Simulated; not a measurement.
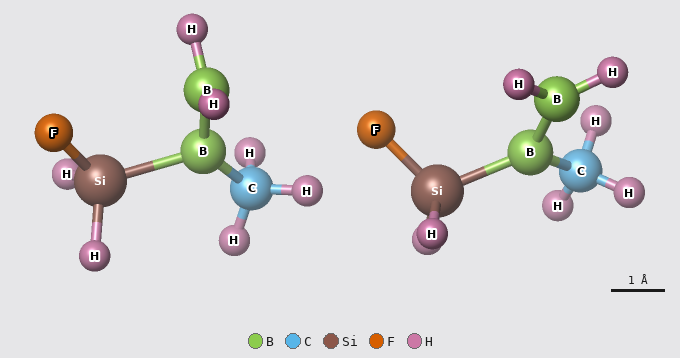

Two geometries of CH$_{7}$B$_{2}$FSi (coarse preliminary run), drawn at one scale. One is the start of a relaxation, the other its converged end. A ball-and-stick model, seen from a free direction.

All numbers below come from an electronic-structure code, RKS PBE-D4/def2-SVP. (force threshold 0.03 eV/Å; at most 200 steps)

Q: Which of the two is the end point?

A: The left one is the relaxed one. The start comes from a force field. An H atom moves most after the best rigid fit: 1.77 Å. Largest moves by element: H 1.77 Å, F 1.03 Å, C 0.41 Å, B 0.27 Å, Si 0.20 Å. Near-neighbour distances that change, for instance: B–Si 1.926 → 2.047 Å, H–Si 1.446 → 1.508 Å, B–H 1.181 → 1.222 Å, C–H 1.076 → 1.108 Å. Bond angles that change, for instance: B–B–C 118.8° → 139.9°, B–B–Si 121.5° → 102.8°, B–C–H 110.4° → 103.6°. Among other motions, groups turn about B–B by about 85°, B–Si by about 55°, B–C by about 25°. After 17 geometry steps the energy has fallen by 30.9 kcal/mol. The largest force component goes from 2.5 to 0.027 eV/Å.

The run behind this (12 atoms in its input) took 22 s on 4 threads of Arm Neoverse V1. The command was `dft run in.yaml --threads 4 --pin off --events-out ev --progress --plain --max-ram 10444MiB`. The host was shared, so the time is rough. The program was a development build.
